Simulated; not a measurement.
Single-point calculation, with input and output: Br

The run: single-point calculation of Br (4 atoms in the cell). Method and program: DFT r2SCAN+D3(BJ), scalar-relativistic, plane waves, PAW, no spin polarisation.

Figures and captions count atoms from 1; the log counts them from 0 in places.

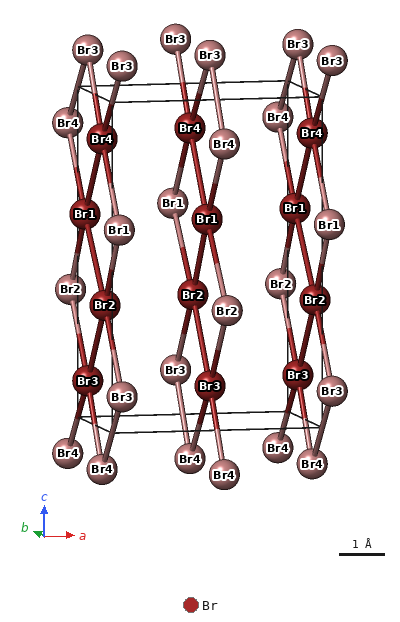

Fig. 1: The structure as given in the input (ball-and-stick view of the cell 2 times as large as that of the calculation, set on its symmetry axes, seen slightly off an axis; neighbours outside the cell are drawn fainter; atoms are numbered from 1 in the order of the input).

**Results in brief**

```csv
quantity,value
outcome,converged
space group (tolerance 0.01 Å),Cmce (64)
electrons treated,28
free energy,−11165.0340 eV
Fermi energy,13.458 eV
gap on the k-point mesh,none (metallic)
pressure,71.99 GPa
largest force (length of the vector),0.002 eV/Å
hardware,"2 threads of Arm Neoverse V2, 24 GiB of memory available, shared host"
wall time,27 s (CPU time 53 s)
peak memory,0.71 GiB
```

**Notes**

Results for this metal are sensitive to the k-point mesh. Notes on the run: the dispersion correction has no parameters fitted for this combination and takes those fitted for r2SCAN with other terms. The cell is under a pressure of 72 GPa at this level, so it is not at its equilibrium volume.

**The input**
```yaml
crystal:
  lattice:
    - [2.4424925132, -1.6672542731, 0.0]
    - [2.4424925132, 1.6672542731, 0.0]
    - [0.0, 0.0, 7.5240735993]
  atoms:
    - { symbol: Br, position: [0.2084469416, 0.7915530584, 0.6239779318] }
    - { symbol: Br, position: [0.7915530584, 0.2084469416, 0.3760220682] }
    - { symbol: Br, position: [0.2915530584, 0.7084469416, 0.1239779318] }
    - { symbol: Br, position: [0.7084469416, 0.2915530584, 0.8760220682] }
basis:
  ecutwfc: 500
kpoints:
  mp_grid: { grid: [16, 16, 6] }
  band_path:
    path:
      - [[0.0, 0.0, 0.0], [0.5, 0.5, 0.0], [0.36648693, 0.63351307, 0.0]]
      - [[-0.36648693, 0.36648693, 0.0], [0.0, 0.0, 0.0], [0.0, 0.0, 0.5], [-0.36648693, 0.36648693, 0.5]]
      - [[0.36648693, 0.63351307, 0.5], [0.5, 0.5, 0.5], [0.5, 0.5, 0.0]]
      - [[0.0, 0.0, 0.0], [0.0, 0.5, 0.0], [0.0, 0.5, 0.5], [0.0, 0.0, 0.5], [0.5, 0.5, 0.5]]
    npoints: 12
hamiltonian:
  xc: r2scan
  dispersion: d3bj
scf:
  occupations: { method: fermi_dirac, width: 0.1 }
  n_extra_bands: 6
output:
  forces: true
  stress: true
  eigenvalues: true
```

Launch command:
```bash
dft run input.yaml --threads 2 --pin off --max-ram 5120MiB --backend cpu --events-out ev --progress --plain --runs-dir out
```

**What the program printed**
```
Warning: the engine holds no damping parameters fitted to this dispersion correction and functional, so the run takes those fitted to r2scan beside the three-body term, which d3bj leaves out (hamiltonian.dispersion, under Limitations)
scf.n_extra_bands = 6 over 14 filled bands (N_el = 28.0): the run solves 20 bands
Engine: dft, aarch64-unknown-linux-gnu
Pseudopotentials: kind: paw
Pseudopotential: Br, paw, valence charge 7, recommended cutoff 500 eV (meta_gga), Br.paw
Functional definition: r2SCAN
  parameter k0 = 0.174
  parameter k1 = 0.065
  parameter a1 = 4.9479
  exchange = r2scan_x(k0 = k0, k1 = k1, a1 = a1)
  correlation = r2scan_c
Crystal: 4 atoms, lattice volume = 61.280 Å³
Basis set: ecut = 500 eV, 1573 PW (Γ), exchange–correlation on 96×96×240 points (64 copies of the dense FFT grid, shifted against one another)
Bands: 20, of which v1, the nominal top of the filled ones, is band 14 counted from 1 (13 counted from 0)
Symmetry: 8 space group operations
Space group: Cmce (ITA 64), of the structure as read, at distance tolerance 3.9e-5 Å
k-points: 292 of 1536
Non-local potential: Br, projectors of the file, l = 0: 2, l = 1: 2, l = 2: 2
PAW form: soft (Blöchl's): semilocal exchange-correlation on the pseudo side does not see the compensation charge
PAW frozen core: Br, regenerated for the run's functional (the file was generated under x = pbe(κ = 0.804, μ = 0.2195149727645171), c = pbe(β = 0.06672455060314922))
PAW one-centre angular grid: Br, 302 points (default); XC on 160 Gauss nodes
Initial density: superposition of atomic densities (neutral atoms: chi_scale 0, normalization atom), corrected by the library's trained network
Initial wavefunctions: pseudopotential atomic-orbital guess
Functional: x = r2scan, c = r2scan; τ floored in thin density (d = 2e-4 eV/Å³)
SCF iter   1: F=—  HF=-11164.902270 eV  |F-HF|=—  |Δ(HF+E_count)|=         —  Δρ=6.99e-3  dr2=1.29e-2  dr2_τ=4.41e-2  ethr=1.77e-3  ⟨swp⟩=6.5  Hψ=34723  notcnv=0
preconditioner: auto → none  [metal: Δε(μ)=0.041 eV  Ē_g=14.559 eV  σ=0.100 eV  W_gap=0.10  n_scr=8 (ndim 8)  ℏωp=25.1 eV  f_vac=0.000  D(μ)=0.69/eV (n_scr^D=2)  sad-step TF]
SCF iter   2: F=—  HF=-11165.033238 eV  |F-HF|=—  |Δ(HF+E_count)|=   1.31e-1  Δρ=4.75e-3  dr2=6.17e-3  dr2_τ=1.41e-4  ethr=4.60e-5  ⟨swp⟩=2.9  Hψ=14689  notcnv=0  defer=107
SCF iter   3: F=—  HF=-11165.034229 eV  |F-HF|=—  |Δ(HF+E_count)|=   9.91e-4  Δρ=1.33e-3  dr2=1.12e-3  dr2_τ=1.37e-4  ethr=2.20e-5  ⟨swp⟩=2.5  Hψ=9914  notcnv=0  defer=107
SCF iter   4: F=—  HF=-11165.034011 eV  |F-HF|=—  |Δ(HF+E_count)|=   2.19e-4  Δρ=5.67e-4  dr2=1.76e-4  dr2_τ=8.17e-6  ethr=4.01e-6  ⟨swp⟩=2.7  Hψ=10268  notcnv=0  defer=107
SCF iter   5: F=—  HF=-11165.034021 eV  |F-HF|=—  |Δ(HF+E_count)|=   1.07e-5  Δρ=1.10e-4  dr2=9.90e-6  dr2_τ=3.13e-7  ethr=6.28e-7  ⟨swp⟩=2.7  Hψ=9915  notcnv=0  defer=107
SCF iter   6: F=—  HF=-11165.034020 eV  |F-HF|=—  |Δ(HF+E_count)|=   1.28e-6  Δρ=2.53e-5  dr2=5.08e-7  dr2_τ=2.60e-8  ethr=3.54e-8  ⟨swp⟩=2.4  Hψ=9951  notcnv=0  defer=107
SCF iter   7: F=-11165.034020 eV  HF=-11165.034020 eV  |F-HF|=1.24e-10  |Δ(HF+E_count)|=   7.72e-8  Δρ=3.90e-6  dr2=6.04e-9  dr2_τ=3.80e-10  ethr=3.57e-10  ⟨swp⟩=8.9  Hψ=32663  notcnv=0
SCF 1 converged in 7 iterations: F = -11165.034020 eV  dr2 = 6.04e-9
  greatest PAW one-centre occupation: 0.935 electrons in one spin orbital (limit 2), on the Br atom at site 3 (counted from 0), in its partial waves of l = 0
```

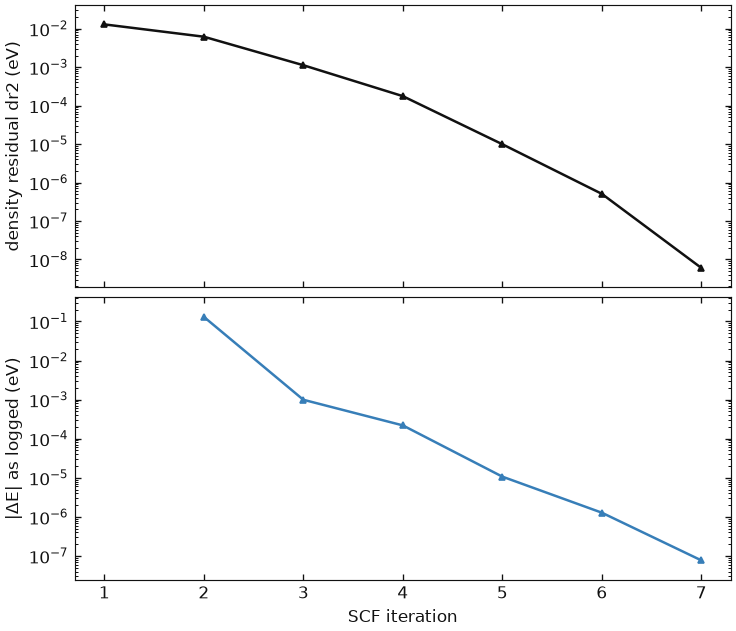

Fig. 2: Convergence of the self-consistent field: density residual dr2 and size of the energy change against the SCF iteration. The residual falls at every step.

```
NSCF: frozen V_eff on 136 k-points
SCF converged after 7 iterations
Free energy (F): -11165.034020 eV
Harris-Foulkes:  -11165.034020 eV  (|F-HF|=1.24e-10)
Internal energy: -11165.011330 eV  (E = F + TS)
E sigma→0 (E₀):  -11165.022675 eV
Entropy (-TS):   -0.022690 eV (-5.672 meV/atom)
Fermi energy:    13.457761 eV
--- Per-component energies (eV) ---
  E_band       = 136.533967
  E_kinetic    = 569.793287
  E_local      = -364.786898  (includes V_loc(G=0)·N_el)
  E_nonlocal   = 288.926033
  E_hartree    = 68.534108
  E_xc         = -1013.246055
  E_vxc        = -471.548702  (∫ρ·V_xc dr)
  E_paw        = -9083.672300  (= ΣΔE_a)
  E_vpaw       = -45.015055  (= ΣTr[D̂ρ^β])
  E_aug_tail   = -0.000000  (compensation charges beyond the density's cutoff)
  E_vtau       = 22.097725  (kinetic-family band-sum trace: ∫τ·v_τ [+ j·A + Jᵃ·Aᵃ] dr)
  E_ewald      = -1629.014277
  E_disp       = -0.912454  (pairwise vdW)
  E_core_change = -0.632775  (= ΣΔE_core)
  E_smearing   = -0.022690  (= −TS)
  E_closure    = -0.000000  (closes the sum)
  Σ components = -11165.034020   (vs F -11165.034020, Δ=0.00e0)
--- Forces (eV/Å), atoms counted from 1 ---
  atom   1  Br     0.00000000     0.00017157     0.00197477
  atom   2  Br    -0.00000000    -0.00017157    -0.00197477
  atom   3  Br    -0.00000000    -0.00017157     0.00197477
  atom   4  Br     0.00000000     0.00017157    -0.00197477
  max |Σ_I F_I| component: 5.55e-17 eV/Å
--- Stress (GPa, compression-positive) ---
       71.993220       0.000000      -0.000000
        0.000000      71.997335       0.000000
       -0.000000       0.000000      71.970070
  P = ⅓ Tr σ = 71.9869 GPa (719.869 kbar)
--- Band table (eV; the first three rows and the last of 292) ---
  k-point 0: bands = ["-8.5294", "-6.2593", "-5.8880", "-0.7978", "3.6266", "8.3080", "10.6609", "10.9771", "10.9915", "11.0430", "12.7699", "12.9050", "12.9800", "13.2341", "15.7419", "16.8059", "17.6598", "20.3799", "21.6744", "22.6475"]
  k-point 1: bands = ["-8.4604", "-6.8334", "-5.1953", "-1.2200", "4.1131", "8.2885", "9.7648", "10.1628", "11.6203", "12.1610", "12.7789", "12.8958", "12.9961", "13.2161", "15.4945", "16.5823", "17.8144", "20.4453", "21.1397", "22.0325"]
  k-point 2: bands = ["-8.2536", "-7.4345", "-4.2442", "-2.1493", "5.2254", "7.7941", "9.0603", "9.6187", "12.3834", "12.8033", "12.8708", "13.0397", "13.0408", "13.1677", "15.0759", "15.9930", "18.2795", "20.0496", "20.6419", "21.4355"]
  k-point 291: bands = ["-5.1140", "-5.1140", "-1.2431", "-1.2431", "3.7693", "3.7693", "6.1424", "6.1424", "7.9077", "7.9077", "8.4116", "8.4116", "10.7941", "10.7941", "13.2476", "13.2476", "18.5285", "18.5285", "21.0954", "21.0954"]
```
